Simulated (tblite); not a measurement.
# Geometry relaxation, with input and output: C$_{8}$H$_{10}$Si

The run: geometry relaxation of C$_{8}$H$_{10}$Si. Method and program: GFN2-xTB geometry optimisation, gas phase (tblite 0.8.0).

It belongs to a series of runs on one base structure; here: constitutional isomer.

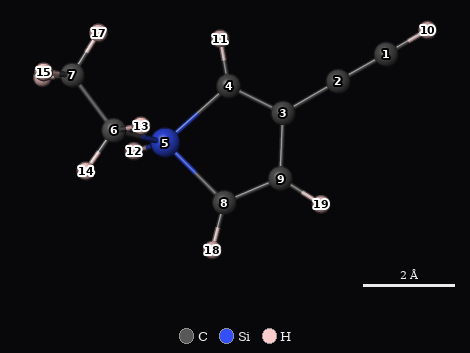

Figure 1. The input geometry (ball-and-stick view, seen at a tilt; atoms are numbered from 1 in the order of the input). Bond lengths as drawn: C–C 1.21 to 1.52 Å, C–H 1.06 to 1.10 Å, C–Si 1.86 to 1.88 Å and H–Si 1.49 Å.

Input file:
```
{"job": {"kind": "relax", "xc": "GFN2-xTB", "basis": "xTB"}, "charge": 0, "multiplicity": 1}
C      4.182500     0.657300     0.942600
C      3.108000     0.385600     0.446000
C      1.869900     0.047900    -0.116800
C      0.769400     0.838000    -0.008500
Si    -0.698000     0.068600    -0.882600
C     -2.072300    -0.446900     0.253400
C     -2.867700     0.691600     0.878000
C      0.436000    -1.348800    -1.377200
C      1.676000    -1.173000    -0.892000
H      5.110500     0.907400     1.380200
H      0.691200     1.768900     0.521800
H     -1.134400     0.869900    -2.057000
H     -1.652900    -1.058100     1.072300
H     -2.754600    -1.094500    -0.298300
H     -3.655200     0.292000     1.532700
H     -3.354400     1.307600     0.129200
H     -2.230900     1.343300     1.493900
H      0.079900    -2.187400    -1.978100
H      2.487200    -1.860000    -1.046900
```

The first line tells a small driver script what to run in tblite; the rest is the geometry in Å.

Hardware: 1 CPU thread, shared host.

Launch command:
```bash
OMP_NUM_THREADS=1 python <driver script> task.json out
```

The program's output:
```
step      E/eV     max force
  0    -647.87472    1.578
  1    -647.89345    3.423
  2    -647.93776    1.175
  3    -647.95476    0.462
  4    -647.96512    0.383
  5    -647.98893    0.679
  6    -648.00149    0.434
  7    -648.00550    0.135
  8    -648.00678    0.101
  9    -648.00757    0.131
 10    -648.00821    0.076
 11    -648.00866    0.053
 12    -648.00900    0.067
 13    -648.00940    0.076
 14    -648.00990    0.062
 15    -648.01051    0.060
 16    -648.01111    0.068
 17    -648.01164    0.075
 18    -648.01209    0.052
 19    -648.01249    0.050
 20    -648.01286    0.054
 21    -648.01315    0.043
 22    -648.01333    0.027
 23    -648.01345    0.021
 24    -648.01353    0.027
 25    -648.01361    0.027
 26    -648.01368    0.024
 27    -648.01377    0.027
 28    -648.01388    0.028
 29    -648.01401    0.033
 30    -648.01414    0.034
 31    -648.01426    0.032
 32    -648.01437    0.030
 33    -648.01450    0.031
 34    -648.01464    0.027
 35    -648.01476    0.022
 36    -648.01484    0.021
 37    -648.01489    0.020
 38    -648.01494    0.015
 39    -648.01498    0.020
 40    -648.01503    0.018
 41    -648.01506    0.017
 42    -648.01509    0.016
 43    -648.01511    0.012
 44    -648.01514    0.014
 45    -648.01518    0.014
 46    -648.01521    0.012
 47    -648.01523    0.010
```

Trajectory as extended XYZ (Å, eV, eV/Å), 6 of the 48 frames kept, from step=0 to step=47:
```
19
Properties=species:S:1:pos:R:3:forces:R:3 step=0 energy=-647.87472
C     4.1825    0.6573    0.9426   -0.9180  -0.2350  -0.4150
C     3.1080    0.3856    0.4460    1.4340   0.1950   0.6280
C     1.8699    0.0479   -0.1168   -0.6800   0.6870   0.0490
C     0.7694    0.8380   -0.0085   -0.0490  -0.0920   0.0500
Si   -0.6980    0.0686   -0.8826    0.7780   0.4940  -0.8600
C    -2.0723   -0.4469    0.2534   -0.5850  -0.4630   0.8520
C    -2.8677    0.6916    0.8780   -0.1070   0.1180   0.4810
C     0.4360   -1.3488   -1.3772   -0.1260  -0.3670  -0.1870
C     1.6760   -1.1730   -0.8920   -0.7360  -0.2420  -0.3840
H     5.1105    0.9074    1.3802   -0.2410  -0.0530  -0.1260
H     0.6912    1.7689    0.5218    0.5140   0.0560   0.1450
H    -1.1344    0.8699   -2.0570    0.0190  -0.1620   0.2520
H    -1.6529   -1.0581    1.0723   -0.1560   0.1340  -0.2700
H    -2.7546   -1.0945   -0.2983   -0.0750  -0.0280   0.0520
H    -3.6552    0.2920    1.5327    0.2100   0.0900  -0.1530
H    -3.3544    1.3076    0.1292    0.0540   0.0230  -0.1330
H    -2.2309    1.3433    1.4939   -0.1430  -0.2520  -0.2650
H     0.0799   -2.1874   -1.9781    0.5910   0.1670   0.2610
H     2.4872   -1.8600   -1.0469    0.2160  -0.0700   0.0230
19
Properties=species:S:1:pos:R:3:forces:R:3 step=9 energy=-648.00757
C     4.1605    0.6500    0.9343   -0.1110  -0.0420  -0.0550
C     3.1019    0.3620    0.4412    0.0790   0.0640   0.0380
C     1.8430    0.0709   -0.1257   -0.0170  -0.0180  -0.0010
C     0.7611    0.8677    0.0052   -0.0040  -0.0190  -0.0290
Si   -0.6922    0.0881   -0.9016   -0.0270  -0.0060   0.0010
C    -2.0935   -0.4613    0.2681    0.0150   0.0120  -0.0340
C    -2.8771    0.6891    0.8859    0.0060   0.0180  -0.0180
C     0.4220   -1.3574   -1.3934    0.0390   0.0710   0.0370
C     1.6478   -1.1586   -0.9012   -0.0260   0.0050   0.0020
H     5.0853    0.8968    1.3630    0.0220  -0.0190   0.0010
H     0.8047    1.7901    0.5600    0.0120   0.0050  -0.0070
H    -1.1534    0.8740   -2.0568   -0.0090  -0.0270   0.0710
H    -1.6675   -1.0678    1.0676   -0.0010  -0.0460   0.0370
H    -2.7817   -1.1038   -0.2799   -0.0290  -0.0290  -0.0220
H    -3.6612    0.3074    1.5394   -0.0040   0.0300  -0.0190
H    -3.3406    1.3006    0.1147    0.0000  -0.0140   0.0020
H    -2.2257    1.3274    1.4773    0.0210   0.0070  -0.0020
H     0.1768   -2.2304   -1.9745   -0.0050   0.0110  -0.0050
H     2.4799   -1.8355   -1.0310    0.0400  -0.0020   0.0030
19
Properties=species:S:1:pos:R:3:forces:R:3 step=19 energy=-648.01249
C     4.1649    0.6394    0.9301    0.0260   0.0040   0.0020
C     3.0993    0.3821    0.4386    0.0150  -0.0230  -0.0120
C     1.8427    0.0814   -0.1243   -0.0170  -0.0070   0.0020
C     0.7574    0.8722    0.0075   -0.0140   0.0030  -0.0130
Si   -0.6962    0.0762   -0.8835   -0.0170   0.0130  -0.0220
C    -2.1044   -0.4796    0.2732    0.0180  -0.0140  -0.0190
C    -2.8727    0.6890    0.8765    0.0180   0.0000  -0.0050
C     0.4329   -1.3520   -1.3894   -0.0290   0.0270  -0.0070
C     1.6576   -1.1510   -0.8968   -0.0280  -0.0060  -0.0090
H     5.0946    0.8707    1.3558    0.0330   0.0010   0.0120
H     0.8095    1.8018    0.5495   -0.0300  -0.0010   0.0100
H    -1.1857    0.8715   -2.0193    0.0100  -0.0250   0.0300
H    -1.6946   -1.0950    1.0759   -0.0130   0.0050   0.0160
H    -2.7955   -1.1138   -0.2828   -0.0120   0.0000  -0.0080
H    -3.6646    0.3329    1.5341   -0.0050   0.0090  -0.0070
H    -3.3239    1.2977    0.0965   -0.0070  -0.0090  -0.0100
H    -2.2086    1.3242    1.4567    0.0080   0.0100   0.0200
H     0.1811   -2.2172   -1.9804    0.0420  -0.0010   0.0280
H     2.4964   -1.8213   -1.0253    0.0040   0.0140  -0.0100
19
Properties=species:S:1:pos:R:3:forces:R:3 step=28 energy=-648.01388
C     4.1732    0.6338    0.9250    0.0220   0.0020   0.0090
C     3.1040    0.3828    0.4377   -0.0210   0.0150  -0.0080
C     1.8433    0.0894   -0.1222   -0.0140  -0.0120   0.0040
C     0.7534    0.8739    0.0103   -0.0140   0.0040   0.0050
Si   -0.6993    0.0707   -0.8776    0.0030   0.0040  -0.0050
C    -2.1086   -0.4862    0.2760    0.0070  -0.0110  -0.0100
C    -2.8698    0.6907    0.8719    0.0050  -0.0090   0.0000
C     0.4359   -1.3485   -1.3881   -0.0170  -0.0110   0.0010
C     1.6594   -1.1420   -0.8958   -0.0030  -0.0100  -0.0260
H     5.1051    0.8570    1.3514    0.0170  -0.0040  -0.0020
H     0.7924    1.8035    0.5532    0.0010  -0.0030   0.0140
H    -1.1977    0.8669   -2.0068    0.0080  -0.0100   0.0010
H    -1.7092   -1.1039    1.0824   -0.0030   0.0130  -0.0030
H    -2.8023   -1.1144   -0.2841   -0.0040   0.0000   0.0030
H    -3.6666    0.3443    1.5283   -0.0100   0.0050   0.0030
H    -3.3153    1.2957    0.0858    0.0010   0.0080   0.0020
H    -2.2026    1.3238    1.4516   -0.0070   0.0080   0.0040
H     0.1960   -2.2194   -1.9745    0.0030   0.0010   0.0030
H     2.4990   -1.8090   -1.0320    0.0260   0.0090   0.0060
19
Properties=species:S:1:pos:R:3:forces:R:3 step=38 energy=-648.01494
C     4.1803    0.6243    0.9154    0.0100   0.0060   0.0010
C     3.1018    0.3950    0.4375   -0.0070  -0.0080  -0.0070
C     1.8403    0.0987   -0.1198   -0.0040  -0.0070   0.0030
C     0.7422    0.8697    0.0223   -0.0030   0.0050   0.0030
Si   -0.7013    0.0592   -0.8740   -0.0020   0.0030   0.0150
C    -2.1155   -0.4876    0.2773   -0.0030  -0.0020   0.0040
C    -2.8718    0.6959    0.8678    0.0000  -0.0070  -0.0020
C     0.4429   -1.3539   -1.3823   -0.0040   0.0030   0.0010
C     1.6677   -1.1303   -0.9006    0.0040  -0.0050  -0.0110
H     5.1192    0.8350    1.3333    0.0030   0.0040   0.0000
H     0.7714    1.7919    0.5783    0.0000   0.0050   0.0000
H    -1.1958    0.8516   -2.0072    0.0080  -0.0060  -0.0070
H    -1.7196   -1.1029    1.0871   -0.0100   0.0040  -0.0020
H    -2.8116   -1.1145   -0.2815    0.0000   0.0040   0.0090
H    -3.6760    0.3563    1.5192   -0.0020   0.0040  -0.0050
H    -3.3072    1.3039    0.0780    0.0000   0.0020   0.0060
H    -2.2051    1.3259    1.4522   -0.0040  -0.0070  -0.0070
H     0.2094   -2.2277   -1.9671    0.0070   0.0120  -0.0030
H     2.5187   -1.7814   -1.0432    0.0070  -0.0100  -0.0010
19
Properties=species:S:1:pos:R:3:forces:R:3 step=47 energy=-648.01523
C     4.1841    0.6246    0.9103    0.0040   0.0020   0.0020
C     3.1033    0.3958    0.4374    0.0000  -0.0020  -0.0050
C     1.8408    0.0991   -0.1173   -0.0020  -0.0060   0.0070
C     0.7412    0.8674    0.0289   -0.0030  -0.0020  -0.0020
Si   -0.7014    0.0555   -0.8677   -0.0020  -0.0040   0.0020
C    -2.1206   -0.4887    0.2793    0.0010   0.0050   0.0030
C    -2.8753    0.6975    0.8665   -0.0020   0.0000  -0.0020
C     0.4455   -1.3536   -1.3809   -0.0010  -0.0020   0.0010
C     1.6708   -1.1282   -0.9018    0.0010   0.0000  -0.0040
H     5.1245    0.8332    1.3261    0.0030   0.0060  -0.0010
H     0.7685    1.7896    0.5856    0.0040  -0.0060   0.0000
H    -1.1868    0.8407   -2.0102   -0.0030   0.0040   0.0040
H    -1.7286   -1.1019    1.0925   -0.0040  -0.0020  -0.0050
H    -2.8171   -1.1158   -0.2788    0.0070   0.0070   0.0030
H    -3.6834    0.3613    1.5147    0.0010   0.0010   0.0000
H    -3.3060    1.3083    0.0764    0.0020   0.0000  -0.0050
H    -2.2074    1.3245    1.4526   -0.0070  -0.0030   0.0010
H     0.2148   -2.2235   -1.9722    0.0010   0.0010   0.0010
H     2.5235   -1.7766   -1.0489    0.0010   0.0010   0.0000
```

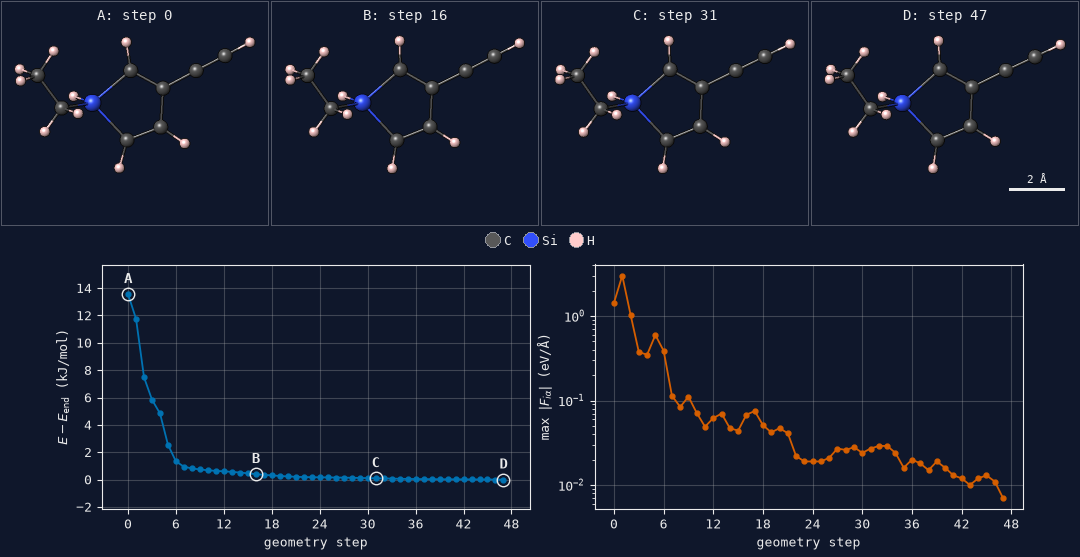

Figure 2. Frames of the relaxation (ball-and-stick view, seen at a tilt) above the curves, on which the letters mark them (steps are counted from 0).

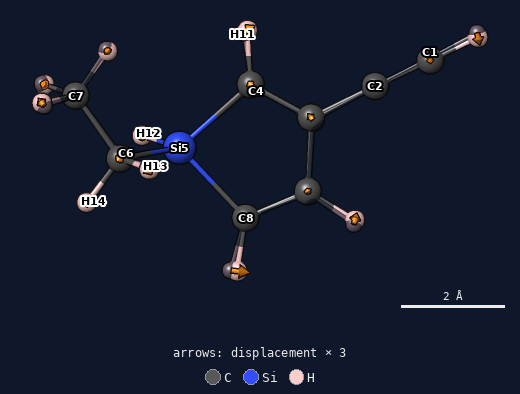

Figure 3. Start (faint) and end (solid) with the displacements as orange arrows, magnified 3 times (ball-and-stick view, seen at a tilt). The two geometries are laid on each other by the best rigid fit. Over 47 geometry steps the energy falls by 13.6 kJ/mol. The largest force component goes from 1.4 to 0.007 eV/Å. H18 moves most after the best rigid fit: 0.14 Å. Largest moves by element: H 0.14 Å, C 0.07 Å, Si 0.02 Å. Among the contacts that change: Si5–C6 1.856 → 1.904 Å, Si5–H12 1.487 → 1.469 Å, C8–H18 1.091 → 1.077 Å, C6–H13 1.105 → 1.091 Å. Among the angles that change: Si5–C4–H11 122.0° → 129.4°, Si5–C8–H18 121.8° → 128.5°, C9–C8–H18 126.9° → 122.0°. (Atoms are counted from 1 in the order of the input.)

Key numbers:

- outcome: converged
- total energy: −648.0152 eV
- wall time: 0.62 s
- peak memory: 0.18 GiB

Hardware used: one thread of Arm Neoverse N1. The machine was shared with other jobs.
